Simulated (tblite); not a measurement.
Run report: C₇H₁₂SSi, geometry relaxation

System: C₇H₁₂SSi.
Method: GFN2-xTB geometry optimisation, gas phase (tblite 0.8.0).

It belongs to a series of runs on one base structure; here: C-C bond made double.

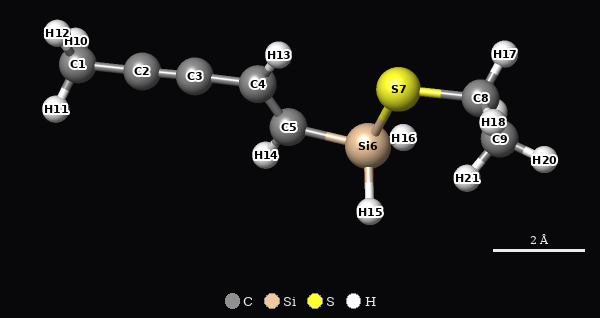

Fig. 1: The input geometry (ball-and-stick view, seen at a tilt; atoms are numbered from 1 in the order of the input). Bond lengths as drawn: C–C 1.21 to 1.54 Å, C–H 1.08 to 1.13 Å, C–S 1.83 Å, C–Si 1.83 Å, H–Si 1.46 to 1.49 Å and S–Si 2.13 Å.

Input file:
```
{"job": {"kind": "relax", "xc": "GFN2-xTB", "basis": "xTB"}, "charge": 0, "multiplicity": 1}
C      5.510200     0.373800    -0.000200
C      4.040300     0.253400     0.141900
C      2.843900     0.152800     0.285900
C      1.396300     0.070100     0.441000
C      0.678800     0.261000    -0.631800
Si    -1.150000     0.203300    -0.710200
S     -1.872700    -0.109400     1.264100
C     -3.681200    -0.403300     1.240300
C     -4.004500    -0.499100    -0.260700
H      5.906600    -0.546300    -0.492600
H      5.769600     1.249500    -0.623700
H      5.925000     0.384400     1.010900
H      0.929700    -0.154100     1.411200
H      1.197600     0.479800    -1.589400
H     -1.602300     1.509900    -1.270800
H     -1.554900    -0.859900    -1.627200
H     -3.928600    -1.403400     1.672400
H     -4.267300     0.416500     1.635300
H     -3.541700    -1.406000    -0.622900
H     -5.076100    -0.373500    -0.464900
H     -3.527600     0.417400    -0.719600
```

The first line tells a small driver script what to run in tblite; the rest is the geometry in Å.

Run on 1 CPU thread, shared host.

Launch command:
```bash
OMP_NUM_THREADS=1 python <driver script> task.json out
```

Log:
```
step      E/eV     max force
  0    -707.04898    2.675
  1    -707.26019    1.670
  2    -707.35397    2.451
  3    -707.41183    1.579
  4    -707.47853    0.554
  5    -707.51760    0.440
  6    -707.55939    0.569
  7    -707.58308    0.448
  8    -707.60703    0.399
  9    -707.62889    0.355
 10    -707.64989    0.335
 11    -707.67056    0.325
 12    -707.69175    0.308
 13    -707.70767    0.278
 14    -707.71941    0.314
 15    -707.72969    0.255
 16    -707.73742    0.170
 17    -707.74197    0.139
 18    -707.74465    0.135
 19    -707.74697    0.125
 20    -707.74965    0.125
 21    -707.75241    0.136
 22    -707.75486    0.143
 23    -707.75727    0.118
 24    -707.76021    0.131
 25    -707.76361    0.161
 26    -707.76680    0.123
 27    -707.76920    0.108
 28    -707.77099    0.078
 29    -707.77268    0.081
 30    -707.77428    0.085
 31    -707.77555    0.089
 32    -707.77658    0.074
 33    -707.77769    0.080
 34    -707.77896    0.078
 35    -707.78025    0.082
 36    -707.78147    0.087
 37    -707.78271    0.081
 38    -707.78401    0.101
 39    -707.78532    0.080
 40    -707.78665    0.081
 41    -707.78827    0.110
 42    -707.79065    0.135
 43    -707.79403    0.163
 44    -707.79810    0.156
 45    -707.80229    0.142
 46    -707.80651    0.143
 47    -707.81051    0.206
 48    -707.81290    0.183
 49    -707.81723    0.205
 50    -707.82049    0.187
 51    -707.82307    0.129
 52    -707.82686    0.181
 53    -707.83107    0.178
 54    -707.83387    0.104
 55    -707.83529    0.138
 56    -707.83693    0.081
 57    -707.83831    0.064
 58    -707.83958    0.070
 59    -707.84077    0.075
 60    -707.84214    0.083
 61    -707.84366    0.080
 62    -707.84528    0.075
 63    -707.84691    0.087
 64    -707.84845    0.084
 65    -707.84975    0.095
 66    -707.85095    0.093
 67    -707.85219    0.086
 68    -707.85363    0.087
 69    -707.85524    0.084
 70    -707.85698    0.100
 71    -707.85871    0.100
 72    -707.86070    0.103
 73    -707.86262    0.109
 74    -707.86491    0.119
 75    -707.86706    0.102
 76    -707.86875    0.074
 77    -707.86959    0.088
 78    -707.87024    0.059
 79    -707.87073    0.043
 80    -707.87137    0.050
 81    -707.87189    0.051
 82    -707.87247    0.057
 83    -707.87300    0.052
 84    -707.87352    0.040
 85    -707.87394    0.036
 86    -707.87424    0.033
 87    -707.87447    0.033
 88    -707.87466    0.028
 89    -707.87481    0.027
 90    -707.87494    0.021
 91    -707.87507    0.023
 92    -707.87520    0.022
 93    -707.87533    0.023
 94    -707.87541    0.018
 95    -707.87547    0.014
 96    -707.87553    0.017
 97    -707.87561    0.020
 98    -707.87573    0.028
 99    -707.87588    0.028
100    -707.87602    0.025
101    -707.87619    0.025
102    -707.87639    0.032
103    -707.87668    0.038
104    -707.87706    0.042
105    -707.87744    0.072
106    -707.87770    0.170
107    -707.87809    0.057
108    -707.87852    0.097
109    -707.87917    0.107
110    -707.87986    0.062
111    -707.88040    0.071
112    -707.88083    0.065
113    -707.88116    0.044
114    -707.88149    0.032
115    -707.88175    0.031
116    -707.88190    0.030
117    -707.88197    0.018
118    -707.88203    0.014
119    -707.88208    0.025
120    -707.88215    0.028
121    -707.88223    0.022
122    -707.88231    0.021
123    -707.88238    0.019
124    -707.88242    0.015
125    -707.88245    0.013
126    -707.88248    0.013
127    -707.88250    0.012
128    -707.88253    0.012
129    -707.88255    0.011
130    -707.88259    0.012
131    -707.88262    0.012
132    -707.88265    0.010
133    -707.88267    0.009
```

Trajectory as extended XYZ (Å, eV, eV/Å), 5 of the 134 frames kept, from step=0 to step=133:
```
21
Properties=species:S:1:pos:R:3:forces:R:3 step=0 energy=-707.04898
C     5.5102    0.3738   -0.0002   -0.8800  -0.7690  -0.3080
C     4.0403    0.2534    0.1419    0.3290   0.0690  -0.0950
C     2.8439    0.1528    0.2859   -0.6280  -0.0790   0.6890
C     1.3963    0.0701    0.4410    2.4280  -0.2180   1.1020
C     0.6788    0.2610   -0.6318   -0.1880   0.3820  -1.8890
Si   -1.1500    0.2033   -0.7102   -0.5580   0.5000  -0.7950
S    -1.8727   -0.1094    1.2641    0.0530  -0.0950   1.2690
C    -3.6812   -0.4033    1.2403   -0.3230  -0.9540  -1.6570
C    -4.0045   -0.4991   -0.2607   -0.0770   1.6350   0.2000
H     5.9066   -0.5463   -0.4926   -0.3270   0.6320   0.1900
H     5.7696    1.2495   -0.6237   -0.0830  -0.4150   0.5850
H     5.9250    0.3844    1.0109    0.1230   0.3960  -0.2580
H     0.9297   -0.1541    1.4112    0.5760   0.1360  -0.4440
H     1.1976    0.4798   -1.5894   -0.3830  -0.1590   0.6910
H    -1.6023    1.5099   -1.2708    0.0480  -0.2860   0.2030
H    -1.5549   -0.8599   -1.6272    0.0430  -0.0690  -0.0070
H    -3.9286   -1.4034    1.6724    0.3560   1.0220   0.2230
H    -4.2673    0.4165    1.6353    0.3400   0.0110   0.5980
H    -3.5417   -1.4060   -0.6229   -0.4440   0.0290  -0.4590
H    -5.0761   -0.3735   -0.4649    0.2630  -0.6520   0.0760
H    -3.5276    0.4174   -0.7196   -0.6680  -1.1160   0.0860
21
Properties=species:S:1:pos:R:3:forces:R:3 step=33 energy=-707.77769
C     5.5613    0.3339    0.0559    0.0370   0.0260  -0.0070
C     4.1311    0.2418    0.2326   -0.0140  -0.0110  -0.0020
C     2.9357    0.1748    0.3674    0.0350   0.0120  -0.0160
C     1.5313    0.1085    0.4198   -0.0250  -0.0220   0.0160
C     0.7764    0.3111   -0.6654   -0.0700   0.0040  -0.0260
Si   -1.0880    0.2223   -0.7614    0.0050   0.0270  -0.0750
S    -1.8104   -0.3100    1.1936    0.0340  -0.0290  -0.0080
C    -3.6465   -0.3730    1.1119   -0.0160   0.0100  -0.0280
C    -4.2524   -0.5190   -0.2678   -0.0050  -0.0300  -0.0380
H     5.9330   -0.5469   -0.4679   -0.0280  -0.0350   0.0170
H     5.7957    1.2127   -0.5449    0.0190   0.0330   0.0000
H     6.0721    0.4150    1.0150   -0.0380  -0.0100   0.0230
H     1.0825   -0.1213    1.3778   -0.0020  -0.0070   0.0040
H     1.2898    0.5403   -1.5925   -0.0500  -0.0070  -0.0070
H    -1.6558    1.5113   -1.1706    0.0010  -0.0190   0.0540
H    -1.5049   -0.8185   -1.7062    0.0230   0.0210   0.0170
H    -3.9032   -1.2315    1.7337   -0.0170   0.0480   0.0140
H    -4.0056    0.5369    1.5949    0.0210  -0.0200   0.0040
H    -3.8507   -1.3886   -0.7828    0.0260   0.0050   0.0130
H    -5.3308   -0.6493   -0.1819    0.0090   0.0080   0.0680
H    -4.0695    0.3663   -0.8720    0.0530  -0.0040  -0.0240
21
Properties=species:S:1:pos:R:3:forces:R:3 step=66 energy=-707.85095
C     5.5594    0.3216    0.1884   -0.0230  -0.0050   0.0090
C     4.1166    0.2579    0.2220    0.0030   0.0210  -0.0440
C     2.9125    0.2207    0.2319   -0.0180  -0.0190  -0.0060
C     1.5091    0.1328    0.2533   -0.0080  -0.0060   0.0110
C     0.7239    0.3746   -0.8022    0.0350  -0.0030  -0.0150
Si   -1.1332    0.2292   -0.8153   -0.0070   0.0300   0.0130
S    -1.7317   -0.8124    0.9685   -0.0440   0.0610  -0.0540
C    -3.4900   -0.3176    1.0664   -0.0020  -0.0160  -0.0240
C    -4.2812   -0.6418   -0.1863   -0.0180  -0.0320  -0.0090
H     5.9594   -0.5731   -0.2908   -0.0190   0.0230  -0.0080
H     5.8785    1.1983   -0.3776    0.0140  -0.0350   0.0350
H     5.9546    0.3799    1.2025    0.0160   0.0290  -0.0090
H     1.0709   -0.1633    1.1985   -0.0040  -0.0460   0.0280
H     1.1820    0.6796   -1.7333    0.0670  -0.0070  -0.0240
H    -1.7824    1.5405   -0.7638   -0.0210   0.0360  -0.0060
H    -1.6055   -0.5188   -1.9832    0.0260   0.0030   0.0110
H    -3.8734   -0.8687    1.9245   -0.0090   0.0090  -0.0070
H    -3.5260    0.7504    1.2823    0.0240  -0.0150   0.0400
H    -4.0466   -1.6420   -0.5418    0.0020  -0.0490   0.0370
H    -5.3468   -0.5961    0.0277   -0.0300   0.0260   0.0150
H    -4.0590    0.0653   -0.9829    0.0140  -0.0070   0.0080
21
Properties=species:S:1:pos:R:3:forces:R:3 step=100 energy=-707.87602
C     5.5551    0.3278    0.2402    0.0070  -0.0080   0.0000
C     4.1143    0.2338    0.2208    0.0070   0.0100   0.0020
C     2.9125    0.1522    0.2112    0.0040  -0.0120   0.0030
C     1.5094    0.0639    0.1967    0.0070   0.0060   0.0030
C     0.7551    0.4253   -0.8478    0.0060  -0.0090  -0.0010
Si   -1.1081    0.3457   -0.8852    0.0100  -0.0060  -0.0200
S    -1.7213   -0.8457    0.7977    0.0110   0.0140   0.0020
C    -3.4493   -0.3000    1.0238    0.0100  -0.0030  -0.0010
C    -4.3642   -0.7500   -0.0972    0.0100  -0.0020   0.0050
H     5.9878   -0.5566   -0.2277    0.0040  -0.0050  -0.0120
H     5.8835    1.2112   -0.3077   -0.0090  -0.0040   0.0000
H     5.9152    0.3910    1.2669   -0.0050   0.0070   0.0090
H     1.0505   -0.3234    1.0990    0.0000  -0.0070  -0.0080
H     1.2517    0.7988   -1.7348   -0.0110   0.0180   0.0100
H    -1.7361    1.6585   -0.7173   -0.0100   0.0020   0.0110
H    -1.5868   -0.2785   -2.1198   -0.0070  -0.0100  -0.0060
H    -3.7509   -0.7392    1.9741   -0.0190   0.0000  -0.0040
H    -3.4447    0.7854    1.1196   -0.0030   0.0110   0.0080
H    -4.3085   -1.8286   -0.2243    0.0000  -0.0100   0.0230
H    -5.3914   -0.4762    0.1372   -0.0110  -0.0110  -0.0100
H    -4.0828   -0.2785   -1.0362    0.0000   0.0180  -0.0140
21
Properties=species:S:1:pos:R:3:forces:R:3 step=133 energy=-707.88267
C     5.5577    0.3170    0.2434   -0.0030   0.0010  -0.0010
C     4.1188    0.1988    0.2027    0.0040  -0.0030  -0.0030
C     2.9190    0.0954    0.1707   -0.0030   0.0000   0.0070
C     1.5178   -0.0174    0.1402    0.0010   0.0020   0.0030
C     0.7474    0.5173   -0.8142   -0.0010  -0.0060  -0.0020
Si   -1.1118    0.3759   -0.8718   -0.0020   0.0000  -0.0040
S    -1.7198   -0.7296    0.8713    0.0050   0.0030   0.0010
C    -3.4712   -0.2346    1.0234   -0.0020  -0.0030  -0.0020
C    -4.3401   -0.7947   -0.0843   -0.0040  -0.0070  -0.0010
H     6.0139   -0.5591   -0.2188   -0.0040   0.0030   0.0000
H     5.8772    1.2074   -0.2982    0.0020  -0.0030   0.0000
H     5.8998    0.3862    1.2762   -0.0060  -0.0010  -0.0030
H     1.0699   -0.5749    0.9550    0.0040   0.0010   0.0000
H     1.2245    1.0649   -1.6176    0.0000  -0.0010   0.0080
H    -1.7839    1.6741   -0.7861    0.0030   0.0080   0.0000
H    -1.5566   -0.3371   -2.0719   -0.0040   0.0000  -0.0020
H    -3.7838   -0.6232    1.9921    0.0050   0.0040   0.0040
H    -3.5091    0.8543    1.0490    0.0020   0.0030  -0.0030
H    -4.2442   -1.8774   -0.1260    0.0020  -0.0010  -0.0040
H    -5.3829   -0.5437    0.1033   -0.0030  -0.0040   0.0000
H    -4.0516   -0.3828   -1.0494    0.0040   0.0020   0.0020
```

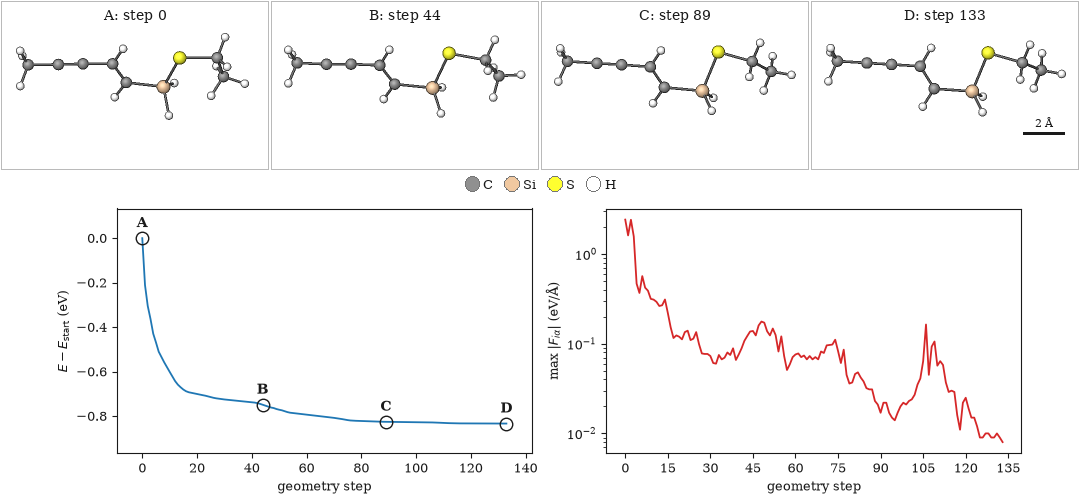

Fig. 2: Frames of the relaxation (ball-and-stick view, seen at a tilt) above the curves, on which the letters mark them (steps are counted from 0).

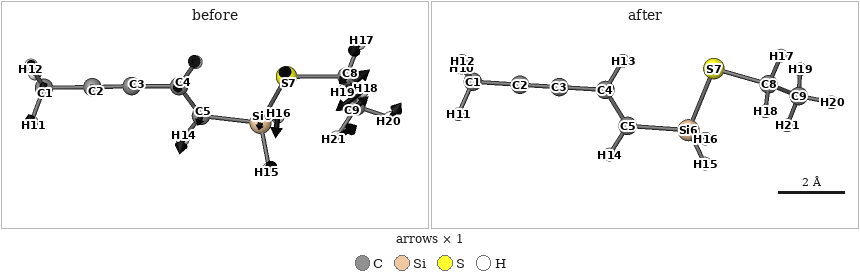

Fig. 3: Before (left) and after (right) the relaxation, at one scale (ball-and-stick view, seen at a tilt). The black arrows give the displacements, at true length. The atom that moves furthest after the best rigid fit is H18 (1.05 Å). By element the largest moves are H 1.05 Å, S 0.74 Å, C 0.49 Å, Si 0.23 Å. Distances before and after: C3–C4 1.458 → 1.406 Å, C9–H21 1.130 → 1.088 Å, C1–C2 1.482 → 1.444 Å, C5–Si6 1.831 → 1.865 Å. Among the angles that change: S7–C8–C9 103.3° → 112.9°, Si6–S7–C8 110.3° → 101.5°, H19–C9–H20 116.8° → 108.7°. After 133 geometry steps the energy has fallen by 0.834 eV. Largest force component: 2.4 eV/Å at the start, 0.008 eV/Å at the end. (Atoms are counted from 1 in the order of the input.)

Summary:

- outcome: converged
- total energy: −707.8827 eV
- wall time: 2.2 s
- peak memory: 0.18 GiB

Hardware: one thread of Arm Neoverse N1. The machine was shared with other jobs.
